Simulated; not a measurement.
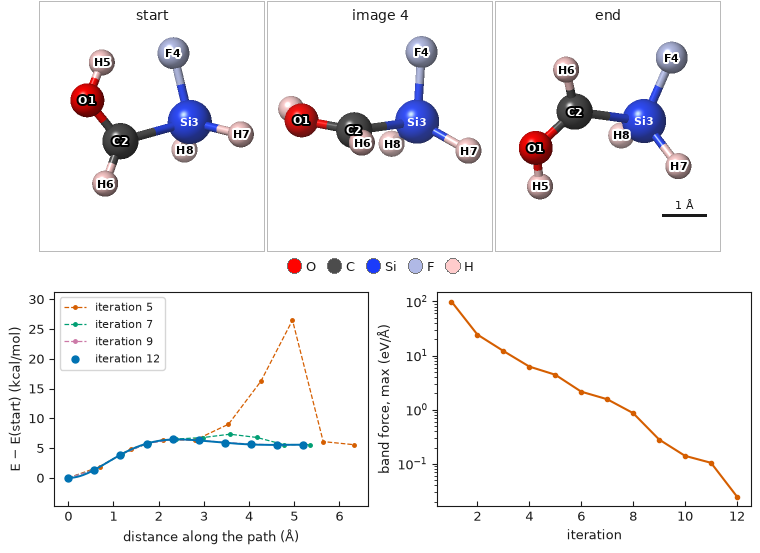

A nudged-elastic-band calculation for CH₄FOSi (charge +1). Images are numbered from 0 (start) to 9 (end). The plot follows the band through its iterations. A ball-and-stick model, seen at a tilt.

Theory: RKS PBE0/def2-SVP. Set-up: 8 movable images; no climbing image; force threshold 0.05 eV/Å; iteration limit 60; starting path through a guess of the saddle point.

How did the profile develop, and is the result final?

Answer. The run is converged, with reservations. The band converged in 12 iterations. The largest component of the band force went from 100 to 0.025 eV/Å. No image climbed, so unless symmetry puts the highest image on the saddle point, the true maximum along this path can be higher. The first iteration put the highest image at 754.1 kcal/mol. The energy climbs by 6.5 kcal/mol to image 4 and then falls by 0.9 kcal/mol, so the end point sits at +5.6 kcal/mol.

The PBE0/def2-SVP path search behind this (8 atoms in its input) took 2.5 min of wall time on one thread of Intel Xeon Platinum 8559C (Emerald Rapids), with a peak memory of 0.17 GiB. The host was shared with other jobs. The program was a development build.
